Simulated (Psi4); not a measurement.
## SiSbH5: field calculation

System: SiSbH5 (SbH2(SiH3)).
Method: CC2/def2-SVP, RHF, core potentials def2, in an applied electric field (Psi4 1.11).

The geometry comes from this level: GFN2-xTB.

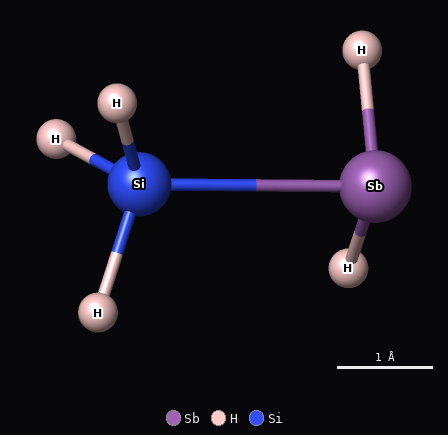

*The structure (ball-and-stick view, seen at a tilt). Sticks mark near contacts.*

Bond lengths as drawn: H–Sb 1.69 Å, H–Si 1.46 Å and Sb–Si 2.53 Å.

Summary:

```tsv
quantity	value
outcome	converged
total energy	−531.218759 hartree
SCF energy	−530.984865 hartree
MP2 energy	−531.216308 hartree
correlation energy	−0.233894 hartree
basis functions	69
T1 diagnostic	0.009
HOMO of the SCF reference	−9.50 eV
LUMO of the SCF reference	2.78 eV
hardware	1 thread of AMD EPYC (Zen 5), 24 GiB of memory available, shared host
wall time	4.5 s
peak memory	0.34 GiB
```

The input (calc.in):
```
memory 1.6 GB

molecule geom {
  0 1
  Sb     0.597850     1.098380     1.155690
  H      1.971330     1.047760     0.168440
  H     -0.060380     2.246590     0.101670
  Si    -0.451710    -0.784440    -0.176280
  H     -0.495060    -0.611890    -1.626310
  H     -1.828920    -0.967870     0.281020
  H      0.266890    -2.028520     0.095770
  units angstrom
  symmetry c1
  no_reorient
  no_com
}

set {
  basis           def2-SVP
  num_frozen_docc 9
  perturb_h       true
  perturb_with    dipole
  perturb_dipole  [0.0, 0.0, 0.001]
}

E = energy("cc2")
```

Command:
```bash
psi4 -i calc.in -o calc.out -n 1
```

Log:
```
Psi4 1.11 release

   => Loading Basis Set <=

    Name: DEF2-SVP
    Role: ORBITAL
    Keyword: BASIS

    !!!  WARNING: ECP capability is in beta. Please check occupations closely.  !!!

         ---------------------------------------------------------
                                   SCF
                              RHF Reference
                        1 Threads,   1525 MiB Core
         ---------------------------------------------------------

  ==> Geometry <==

    Molecular point group: c1
    Full point group: C1

    Geometry (in Angstrom), charge = 0, multiplicity = 1:

       Center              X                  Y                   Z               Mass
    ------------   -----------------  -----------------  -----------------  -----------------
         SB           0.597850000000     1.098380000000     1.155690000000   120.903812000000
         H            1.971330000000     1.047760000000     0.168440000000     1.007825032230
         H           -0.060380000000     2.246590000000     0.101670000000     1.007825032230
         SI          -0.451710000000    -0.784440000000    -0.176280000000    27.976926534650
         H           -0.495060000000    -0.611890000000    -1.626310000000     1.007825032230
         H           -1.828920000000    -0.967870000000     0.281020000000     1.007825032230
         H            0.266890000000    -2.028520000000     0.095770000000     1.007825032230

  Running in c1 symmetry.

  Rotational constants: A =      0.92817  B =      0.04392  C =      0.04313 [cm^-1]
  Rotational constants: A =  27825.89007  B =   1316.57319  C =   1293.14998 [MHz]
  Nuclear repulsion =  114.348707578514478

  Charge       = 0
  Multiplicity = 1
  Electrons    = 42
  Nalpha       = 21
  Nbeta        = 21

  ==> Algorithm <==

  SCF Algorithm Type is PK.
  DIIS enabled.
  MOM disabled.
  Fractional occupation disabled.
  Guess Type is SAD.
  Energy threshold   = 1.00e-08
  Density threshold  = 1.00e-08
  Integral threshold = 1.00e-12

  ==> Primary Basis <==

  Basis Set: DEF2-SVP
    Blend: DEF2-SVP
    Number of shells: 33
    Number of basis functions: 69
    Number of Cartesian functions: 72
    Spherical Harmonics?: true
    Max angular momentum: 2

  Core potential: DEF2-SVP
    Number of shells: 4
    Number of ECP primitives: 18
    Number of ECP core electrons: 28
    Max angular momentum: 3

  ==> Integral Setup <==

  Using in-core PK algorithm.
   Calculation information:
      Number of atoms:                   7
      Number of AO shells:              33
      Number of primitives:             66
      Number of atomic orbitals:        72
      Number of basis functions:        69

      Integral cutoff                 1.00e-12
      Number of threads:                 1

  Performing in-core PK
  Using 5834640 doubles for integral storage.
  We computed 153169 shell quartets total.
  Whereas there are 157641 unique shell quartets.

  ==> DiskJK: Disk-Based J/K Matrices <==

    J tasked:                  Yes
    K tasked:                  Yes
    wK tasked:                  No
    Memory [MiB]:             1144
    Schwarz Cutoff:          1E-12

  Perturbing V by 0.001000 mu(z).
  Minimum eigenvalue in the overlap matrix is 5.8457860746E-03.
  Reciprocal condition number of the overlap matrix is 1.3143662630E-03.
    Using symmetric orthogonalization.

  ==> Pre-Iterations <==

  SCF Guess: Superposition of Atomic Densities via on-the-fly atomic UHF (no occupation information).

   -------------------------
    Irrep   Nso     Nmo
   -------------------------
     A         69      69
   -------------------------
    Total      69      69
   -------------------------

  ==> Iterations <==

                        Total Energy        Delta E     RMS |[F,P]|

   @RHF iter SAD:  -528.57574159789090   -5.28576e+02   0.00000e+00
   @RHF iter   1:  -530.93470922480878   -2.35897e+00   3.38108e-03 ADIIS/DIIS
   @RHF iter   2:  -530.97913309784474   -4.44239e-02   1.15117e-03 ADIIS/DIIS
   @RHF iter   3:  -530.98383375482388   -4.70066e-03   3.19056e-04 ADIIS/DIIS
   @RHF iter   4:  -530.98483827810037   -1.00452e-03   4.93682e-05 DIIS
   @RHF iter   5:  -530.98486358091964   -2.53028e-05   1.17072e-05 DIIS
   @RHF iter   6:  -530.98486480289182   -1.22197e-06   2.92036e-06 DIIS
   @RHF iter   7:  -530.98486488882952   -8.59377e-08   6.71000e-07 DIIS
   @RHF iter   8:  -530.98486489290224   -4.07272e-09   1.87297e-07 DIIS
   @RHF iter   9:  -530.98486489334221   -4.39968e-10   5.47967e-08 DIIS
   @RHF iter  10:  -530.98486489337654   -3.43334e-11   1.14391e-08 DIIS
   @RHF iter  11:  -530.98486489337949   -2.95586e-12   1.78826e-09 DIIS
  Energy and wave function converged.

  ==> Post-Iterations <==

    Orbital Energies [Eh]
    ---------------------

    Doubly Occupied:

       1A    -68.755596     2A     -6.519627     3A     -6.130690
       4A     -4.590183     5A     -4.589278     6A     -4.584819
       7A     -4.240643     8A     -4.240367     9A     -4.240215
      10A     -1.621750    11A     -1.620504    12A     -1.616311
      13A     -1.614919    14A     -1.611874    15A     -0.779728
      16A     -0.688902    17A     -0.498805    18A     -0.494292
      19A     -0.455832    20A     -0.411786    21A     -0.349209

    Virtual:

      22A      0.102118    23A      0.105512    24A      0.156430
      25A      0.172964    26A      0.178219    27A      0.237047
      28A      0.336656    29A      0.397184    30A      0.408275
      31A      0.426979    32A      0.446117    33A      0.449878
      34A      0.488868    35A      0.502555    36A      0.521934
      37A      0.531652    38A      0.584269    39A      0.593413
      40A      0.685032    41A      0.710631    42A      0.715840
      43A      0.756141    44A      0.761532    45A      0.797034
      46A      0.900020    47A      0.971268    48A      1.130253
      49A      1.184119    50A      1.192179    51A      1.632781
      52A      1.665530    53A      1.724598    54A      1.756071
      55A      1.765841    56A      1.842856    57A      1.883572
      58A      1.950527    59A      2.013229    60A      2.015550
      61A      2.144283    62A      2.186100    63A      2.301029
      64A      2.503482    65A      2.505418    66A     18.913710
      67A     19.016435    68A     19.023706    69A     55.169585

    Final Occupation by Irrep:
              A
    DOCC [    21 ]
    NA   [    21 ]
    NB   [    21 ]

  @RHF Final Energy:  -530.98486489337949

   => Energetics <=

    Nuclear Repulsion Energy =            114.3487075785144782
    One-Electron Energy =               -1051.3564842404434785
    Two-Electron Energy =                 406.0229117685495339
    Total Energy =                       -530.9848648933794948

Computation Completed

Properties will be evaluated at   0.000000,   0.000000,   0.000000 [a0]

Properties computed using the SCF density matrix

 Multipole Moments:

 ------------------------------------------------------------------------------------
     Multipole            Electronic (a.u.)      Nuclear  (a.u.)        Total (a.u.)
 ------------------------------------------------------------------------------------

 L = 1.  Multiply by 2.5417464519 to convert [e a0] to [Debye]
 Dipole X            :        -13.7639632           13.7580944           -0.0058688
 Dipole Y            :        -26.3927852           26.3931434            0.0003582
 Dipole Z            :        -43.7348345           43.7160549           -0.0187795
 Magnitude           :                                                    0.0196785

 ------------------------------------------------------------------------------------

	total time  =          0 seconds =       0.00 minutes
 MINTS: Wrapper to libmints.

   Calculation information:
      Number of threads:                 1
      Number of atoms:                   7
      Number of AO shells:              33
      Number of SO shells:              33
      Number of primitives:             66
      Number of atomic orbitals:        72
      Number of basis functions:        69

      Number of irreps:                  1
      Integral cutoff                 1.00e-12
      Number of functions per irrep: [  69 ]

 OEINTS: Overlap, kinetic, potential, dipole, and quadrupole integrals
         stored in file 35.

      Computing two-electron integrals...done
      Computed 2707791 non-zero two-electron integrals.
        Stored in file 33.

	Wfn Parameters:
	--------------------
	Wavefunction         = CC2
	Number of irreps     = 1
	Number of MOs        = 69
	Number of active MOs = 60
	AO-Basis             = NONE
	Semicanonical        = false
	Reference            = RHF
	Print Level          = 1

	IRREP	# MOs	# FZDC	# DOCC	# SOCC	# VIRT	# FZVR
	-----	-----	------	------	------	------	------
	 A	   69	    9	    12	    0	    48	    0
	Transforming integrals...
	IWL integrals will be deleted.
	(OO|OO)...
	Presorting SO-basis two-electron integrals.
	Sorting File: SO Ints (nn|nn) nbuckets = 1
	Constructing frozen core operators
	Starting first half-transformation.
	Sorting half-transformed integrals.
	First half integral transformation complete.
	Starting second half-transformation.
	Two-electron integral transformation complete.
	(OO|OV)...
	Starting second half-transformation.
	Two-electron integral transformation complete.
	(OO|VV)...
	Starting second half-transformation.
	Two-electron integral transformation complete.
	(OV|OO)...
	Starting first half-transformation.
	Sorting half-transformed integrals.
	First half integral transformation complete.
	Starting second half-transformation.
	Two-electron integral transformation complete.
	(OV|OV)...
	Starting second half-transformation.
	Two-electron integral transformation complete.
	(OV|VV)...
	Starting second half-transformation.
	Two-electron integral transformation complete.
	(VV|OO)...
	Starting first half-transformation.
	Sorting half-transformed integrals.
	First half integral transformation complete.
	Starting second half-transformation.
	Two-electron integral transformation complete.
	(VV|OV)...
	Starting second half-transformation.
	Two-electron integral transformation complete.
	(VV|VV)...
	Starting second half-transformation.
	Two-electron integral transformation complete.
	Frozen core energy     =   -520.52228271980778

	Size of irrep 0 of <ab|cd> integrals:      5.308 (MW) /     42.467 (MB)
	Total:                                     5.308 (MW) /     42.467 (MB)

	Size of irrep 0 of <ia|bc> integrals:      1.327 (MW) /     10.617 (MB)
	Total:                                     1.327 (MW) /     10.617 (MB)

	Size of irrep 0 of tijab amplitudes:       0.332 (MW) /      2.654 (MB)
	Total:                                     0.332 (MW) /      2.654 (MB)

	Nuclear Rep. energy          =    114.34870757851448
	SCF energy                   =   -530.98486489337949
	One-electron energy          =   -226.09475694873728
	Two-electron energy          =    101.28346719664978
	Reference energy             =   -530.98486489338075

	total time  =          0 seconds =       0.00 minutes
            **************************
            *                        *
            *        CCENERGY        *
            *                        *
            **************************

    Nuclear Rep. energy (wfn)     =  114.348707578514478
    SCF energy          (wfn)     = -530.984864893379495
    Reference energy    (file100) = -530.984864893380745

    Input parameters:
    -----------------
    Wave function   =     CC2
    Reference wfn   =     RHF
    Brueckner       =     No
    Memory (Mbytes) =     1600.0
    Maxiter         =     50
    R_Convergence   =     1.0e-07
    E_Convergence   =     1.0e-06
    Restart         =     Yes
    DIIS            =     Yes
    AO Basis        =     NONE
    ABCD            =     NEW
    Cache Level     =     2
    Cache Type      =     LOW
    Print Level     =     1
    Num. of threads =     1
    # Amps to Print =     10
    Print MP2 Amps? =     No
    Analyze T2 Amps =     No
    Print Pair Ener =     No
    Local CC        =     No
    SCS-MP2         =     False
    SCSN-MP2        =     False
    SCS-CCSD        =     False

MP2 correlation energy -0.2314434128451192
                Solving CC Amplitude Equations
                ------------------------------
  Iter             Energy              RMS        T1Diag      D1Diag    New D1Diag    D2Diag
  ----     ---------------------    ---------   ----------  ----------  ----------   --------
     0        -0.231443412845119    0.000e+00    0.000000    0.000000    0.000000    0.129707
     1        -0.231428927384454    3.006e-02    0.006136    0.015592    0.015592    0.129707
     2        -0.233530724199257    1.037e-02    0.007963    0.020352    0.020352    0.131601
     3        -0.233930517702141    4.067e-03    0.009138    0.023689    0.023689    0.132057
     4        -0.233895478855471    7.244e-04    0.009228    0.024066    0.024066    0.132116
     5        -0.233893402523664    2.148e-04    0.009250    0.024199    0.024199    0.132122
     6        -0.233894409265834    5.555e-05    0.009252    0.024230    0.024230    0.132126
     7        -0.233894388953974    1.259e-05    0.009252    0.024234    0.024234    0.132126
     8        -0.233894404991859    3.331e-06    0.009252    0.024235    0.024235    0.132127
     9        -0.233894398303021    7.644e-07    0.009252    0.024235    0.024235    0.132127
    10        -0.233894401856223    2.540e-07    0.009252    0.024235    0.024235    0.132127
    11        -0.233894402361082    6.410e-08    0.009252    0.024235    0.024235    0.132127

    Iterations converged.

    Largest TIA Amplitudes:
              9   0         0.0150389591
             11   2         0.0126503647
              7   0        -0.0120267113
              7   3         0.0117790394
              8   4         0.0107283329
             11   4         0.0097285164
             10   1         0.0096536357
             10  24         0.0091793742
             11  18         0.0087372105
              9  25         0.0083499149

    Largest TIjAb Amplitudes:
     11  11   1   1        -0.0454610829
      9   9   0   0        -0.0316418850
     10  10   0   0        -0.0289559026
     10  10   1   1        -0.0253370825
     11  11   0   0        -0.0248794150
      7   7   3   3        -0.0222006584
      8   8   4   4        -0.0203016593
      8   8   5   5        -0.0164077542
      9   9   7   7        -0.0154901158
     10  10   2   2        -0.0150309550

    SCF energy       (wfn)                    = -530.984864893379495
    Reference energy (file100)                = -530.984864893380745

    Opposite-spin MP2 correlation energy      =   -0.188907725138726
    Same-spin MP2 correlation energy          =   -0.042535687706393
    Singles MP2 correlation energy            =   -0.000000000000000
    MP2 correlation energy                    =   -0.231443412845119
      * MP2 total energy                      = -531.216308306225869
    CC2 correlation energy                    =   -0.233894402361082
      * CC2 total energy                      = -531.218759295741847

    Psi4 run time: 0:00:03.60
```

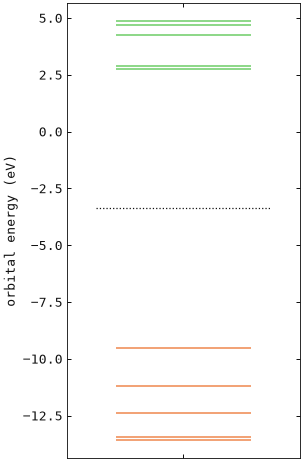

*Orbital energies near the frontier (SCF reference); the dotted line parts filled from empty levels, and levels within 0.02 eV of each other stand side by side.*

Highest filled −9.50 eV, lowest empty 2.78 eV, 12.28 eV apart.
